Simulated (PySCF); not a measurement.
C4H14BNSi

```xyz
21

C     2.7543    0.9257    0.9546
B     1.6036    0.1507    0.2279
C     1.8800   -0.6399   -1.0930
Si   -0.2388    0.1026    1.0839
N    -1.5065   -0.2756   -0.0631
C    -1.6637    0.5472   -1.2345
C    -2.7258   -0.9192    0.3535
H     2.6527    1.9637    0.5728
H     3.7716    0.5949    0.6926
H     2.6549    1.0064    2.0481
H     1.0059   -0.8292   -1.7317
H     2.2074   -1.6357   -0.7248
H     2.7204   -0.2515   -1.6910
H    -0.5016    1.3740    1.8613
H    -0.2617   -1.0003    2.1051
H    -0.6958    0.9695   -1.5492
H    -2.0543   -0.0436   -2.0843
H    -2.3609    1.3986   -1.0825
H    -3.1367   -1.5428   -0.4629
H    -3.5229   -0.2033    0.6470
H    -2.5401   -1.5804    1.2128
```

Geometry: PBE0-D3(BJ)/def2-SVP.

Method: PBE0/pcSseg-1, SCF density, gas phase, non-relativistic in PySCF 2.14.0.

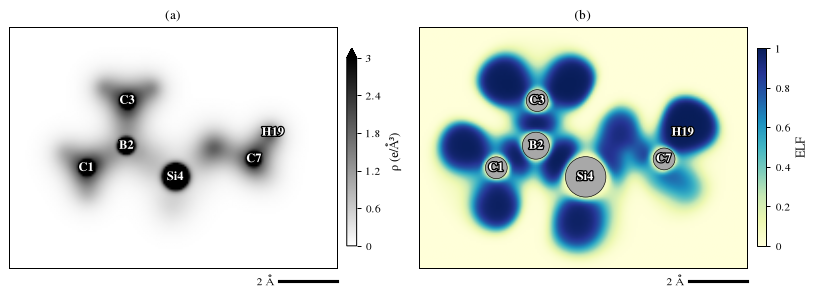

Figure 1. (a) electron density; (b) electron localisation function on the plane of atoms C1, B2 and Si4. Grey discs cover the atomic cores in the ELF map.

Question: What do the fields say about this system?

Answer: Atoms in the plane: C, B, Si and H.
C–B (1.56 Å): the density is about 1.4 e/Å³ at the midpoint; the ELF peaks at about 0.95 between the atoms: localised, covalent bonding.
Si–B (2.03 Å): ρ is about 0.79 e/Å³ halfway; the ELF peaks at about 1 between the atoms: localised, covalent bonding.
C–H (1.11 Å): ρ at the midpoint is about 1.9 e/Å³; the ELF climbs to about 1 towards the hydrogen, as it does in any bond to H; a covalent bond by its length.
The ELF also peaks beside N5, away from the bonds: lone-pair regions.

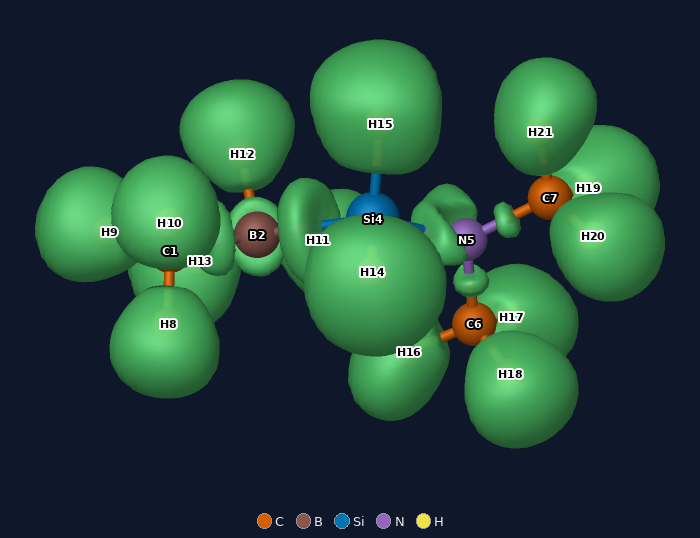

Figure 2. Isosurface of the electron localisation function at 0.85 (green), seen from one side. Only the valence region is drawn (cores and ρ < 0.01 e/Å³ removed).

Question: Where are the electrons localised?

Answer: At this value the surface marks out two regions between bonded B–C atoms (shared pairs), one region between bonded B–Si atoms (shared pairs), two regions between bonded C–N atoms (shared pairs), 14 regions around hydrogen nuclei and one region on N in which the atom's valence shell and bonds are merged. Along the contacts the grid gives the following. C–N (1.44 Å): the ELF peaks at about 0.90 between the atoms; a covalent bond.

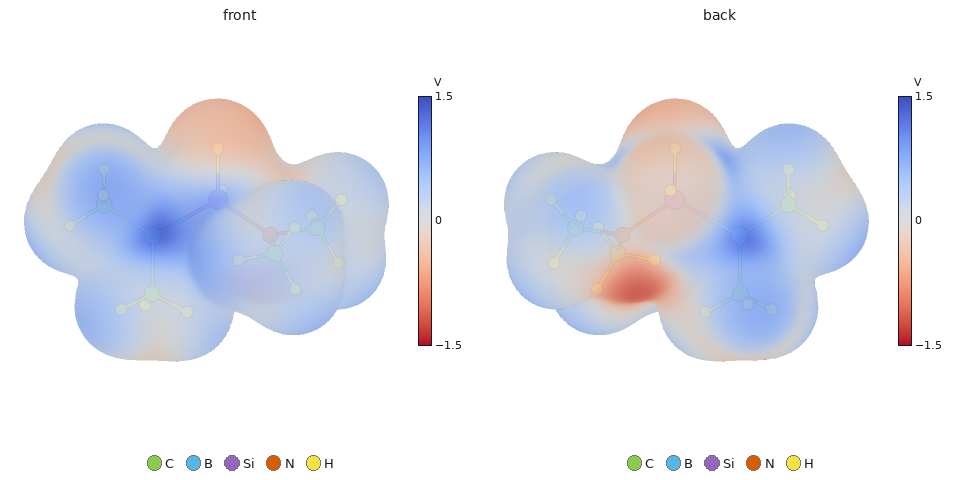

Figure 3. The electrostatic potential painted on the density surface at 0.002 e/bohr³, seen from the front and from behind; the colour scale runs from red (negative) to blue (positive).

Question: Where is the surface potential most negative and most positive?

Answer: The most negative region (about −1.1 V, or −25 kcal/mol for a unit charge) lies over N5, the most positive (about +1.1 V, or +25 kcal/mol for a unit charge) over B2. N5 is a likely acceptor of a hydrogen bond.

Question: How polar is the molecule by this calculation?

Answer: Its dipole moment is 0.94 D.

Time and hardware: the PBE0/pcSseg-1 NMR shielding run behind this (21 atoms in its input) took 79 s on one thread of Arm Neoverse N1, with a peak memory of 0.9 GiB. The host was shared with other jobs, which can slow a run.
